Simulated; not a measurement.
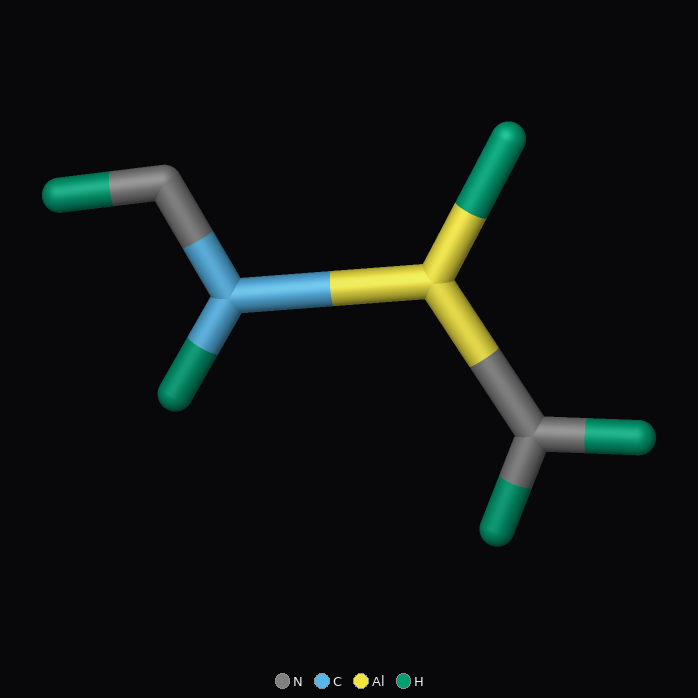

The picture shows the input geometry.

Input:

```yaml
crystal:
  periodic: [false, false, false]
  atoms:
    - {symbol: N, position_ang: [0.065900, 1.751160, -1.502672]}
    - {symbol: C, position_ang: [-0.423291, 1.056278, -0.549672]}
    - {symbol: Al, position_ang: [0.642699, -0.526166, -0.041894]}
    - {symbol: N, position_ang: [0.029084, -1.553544, 1.260355]}
    - {symbol: H, position_ang: [-0.519262, 2.560307, -1.733335]}
    - {symbol: H, position_ang: [-1.374257, 1.353008, -0.073579]}
    - {symbol: H, position_ang: [2.002899, -0.901406, -0.747336]}
    - {symbol: H, position_ang: [0.489825, -2.383360, 1.598240]}
    - {symbol: H, position_ang: [-0.824897, -1.402577, 1.772691]}
basis:
  gaussian: {orbitals: "6-31G*"}
hamiltonian: {xc: {name: revPBE}, dispersion: d3bjatm}
md: {timestep: 0.5 fs, n_steps: 30, ensemble: nve, temperature: 300, initial_velocities: maxwell_boltzmann, seed: 610}
```

Command:

```sh
dft run in.yaml --threads 2 --pin off --events-out ev --progress --plain --max-ram 4352MiB
```

What the program printed (its end):

```
mean field -10691.80576376 eV, -392.9166146520 hartree, gradient 2.2e-5 eV, S^2 0.000000; 1 other end points of the search recorded, 0 dependent functions left out
the calculation of the forces begins
reference -10691.80581466 eV, -392.9166165226 hartree; 19, 19 occupied and 55, 55 virtual orbitals, 951 factors
md step    30: t =    15.00 fs  T =   120.4 K  F+E_penalty+E_count = -10692.16665840 eV  E_kin = 0.108900 eV  conserved = -10692.05775840 eV  (29 SCF iters)
Total energy: -10692.16670931 eV, -392.9298791561 hartree
Atom 0 at     0.086842     1.799477    -1.497787 Å, force    -0.574831     0.408341     0.042339 eV/Å
Atom 1 at    -0.450480     1.035396    -0.596295 Å, force    -0.556716     0.080412     0.628858 eV/Å
Atom 2 at     0.655265    -0.506294    -0.058354 Å, force    -1.106747    -1.010207     1.361735 eV/Å
Atom 3 at     0.024040    -1.597510     1.319661 Å, force     0.253078     0.657897    -0.659186 eV/Å
Atom 4 at    -0.561200     2.599133    -1.715874 Å, force     0.269326    -0.214180    -0.065310 eV/Å
Atom 5 at    -1.480277     1.223106    -0.108826 Å, force     0.797849     0.072330    -0.584853 eV/Å
Atom 6 at     1.882566    -1.117373    -0.729202 Å, force     0.908891    -0.220412    -0.611224 eV/Å
Atom 7 at     0.419255    -2.544509     1.505150 Å, force    -0.523574     0.938101     0.185817 eV/Å
Atom 8 at    -0.719357    -1.277938     1.969583 Å, force     0.532723    -0.712282    -0.298176 eV/Å
Dipole moment:    -0.382904     0.003400     0.348264 e Å
```

Self-consistency was reached.

Timing: the run behind this (9 atoms in its input) needed 31 s on 2 threads of Arm Neoverse V2. The host was shared, so the time is rough. The program was a development build.
